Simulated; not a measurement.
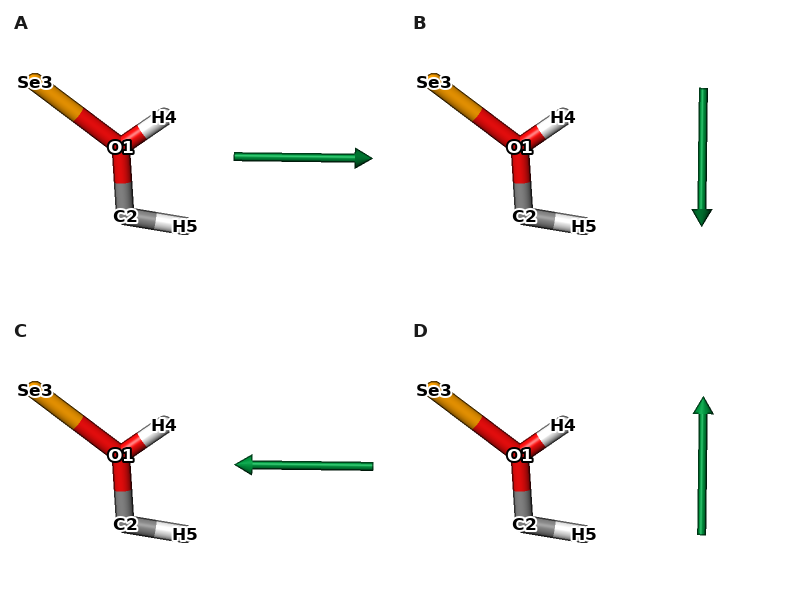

The same molecule four times, each with an arrow. Computed geometry: PBE0-D4/def2-TZVP optimisation. No frequency run is at hand to confirm it as a minimum. Level of theory: RKS PBE0-D4/def2-TZVP.

Question: Which arrow points along the dipole moment, from the negative to the positive end?

Answer: A. The dipole moment is 4.56 D; it points from the side of Se3 to the side of H5 (the outermost atoms at the two ends).

The PBE0-D4/def2-TZVP run behind this (5 atoms in its input) took 11 s of wall time on 2 threads of Arm Neoverse V2. The host was shared, so the time is rough. The program was a development build.
